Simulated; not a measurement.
# SiGeC2: a trial structure relaxed

Where does this trial cell of SiGeC2 go when cell and atoms are let free?

Program: an electronic-structure code. Level of theory: DFT PBE, scalar-relativistic, plane waves, PAW. These are calculated values, not measurements.

### Step 1. The structure to begin with

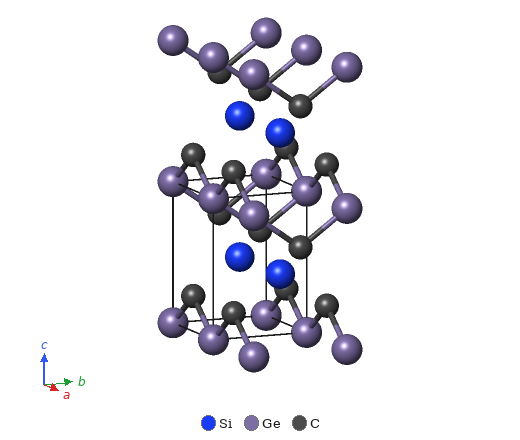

Start, viewed slightly off an axis; silicon blue, germanium purple, carbon dark grey. 2×1×2 cells are drawn. Atoms on the faces are drawn again on the opposite ones.

Coordinates:

```cif
data_structure
_symmetry_space_group_name_H-M 'P-4m2'
_symmetry_Int_Tables_number 115
_cell_length_a 3.4899
_cell_length_b 3.4899
_cell_length_c 4.9354
_cell_angle_alpha 90.000
_cell_angle_beta 90.000
_cell_angle_gamma 90.000
_cell_volume 60.11
loop_
_atom_site_label
_atom_site_type_symbol
_atom_site_symmetry_multiplicity
_atom_site_Wyckoff_symbol
_atom_site_fract_x
_atom_site_fract_y
_atom_site_fract_z
_atom_site_occupancy
Si1 Si 1 c 0.50000 0.50000 0.50000 1
Ge1 Ge 1 a 0.00000 0.00000 0.00000 1
C1 C 2 g 0.50000 0.00000 0.25000 1
```

The start is an ordering of an alloy on its end members' structure types: elements ordered on the sites of the SiC type, Si/Ge on Si (P-4m2, No. 115).

### Step 2. The guess as it stands, on a coarse mesh

File input.yaml:

```yaml
crystal:
  lattice:
    - [3.48985448, 0.0, 0.0]
    - [0.0, 3.48985448, 0.0]
    - [0.0, 0.0, 4.93539953]
  atoms:
    - { symbol: Si, position: [0.5, 0.5, 0.5] }
    - { symbol: Ge, position: [0.0, 0.0, 0.0] }
    - { symbol: C, position: [0.5, 0.0, 0.25] }
    - { symbol: C, position: [0.0, 0.5, 0.75] }
basis:
  ecutwfc: 420
kpoints:
  mp_grid: { grid: [6, 6, 4] }
hamiltonian:
  xc: pbe
scf:
  occupations: { method: gaussian, width: 0.1 }
  lower_state_search: "off"
output:
  forces: true
  stress: true
  eigenvalues: true
```

On the command line:

```console
dft run input.yaml --threads 1 --pin off --max-ram 2560MiB --backend cpu --events-out ev --progress --plain --runs-dir out
```

The log of the run, cut to the lines that bear on the results:

```text
[...]
SCF converged after 6 iterations
Free energy (F): -5430.331114 eV
[...]
E sigma→0 (E₀):  -5430.331114 eV
Fermi energy:    7.480074 eV
[...]
--- Forces (eV/Å), atoms counted from 1 ---
  atom   1  Si     0.00000000    -0.00000000    -0.00000000
  atom   2  Ge     0.00000000    -0.00000000    -0.00000000
  atom   3  C     -0.00000000     0.00000000     0.98034128
  atom   4  C     -0.00000000     0.00000000    -0.98034128
[...]
--- Stress (GPa, compression-positive) ---
      -29.132501       0.000000      -0.000000
        0.000000     -29.132501       0.000000
       -0.000000       0.000000     -29.299080
  P = ⅓ Tr σ = -29.1880 GPa (-291.880 kbar)
--- Band table (eV; the first three rows and the last of 30) ---
  k-point 0: bands = ["-17.3757", "-17.3458", "-17.3458", "-17.3336", "-17.3195", "-6.5671", "-2.8195", "-0.7145", "4.0411", "4.0411", "6.6783", "6.6969", "6.6969", "8.2587", "8.3534", "9.6987", "11.8748"]
[...]
```

Run time: 2.8 s. Hardware: 1 thread of Arm Neoverse V1, shared host; peak memory 0.33 GiB.

Read-out: pressure -29.2 GPa, largest force 0.98 eV/Å, gap on this mesh 1.56 eV. A guess like this is first relaxed loosely on the coarse mesh.

(Continued in part 2 of 3.)
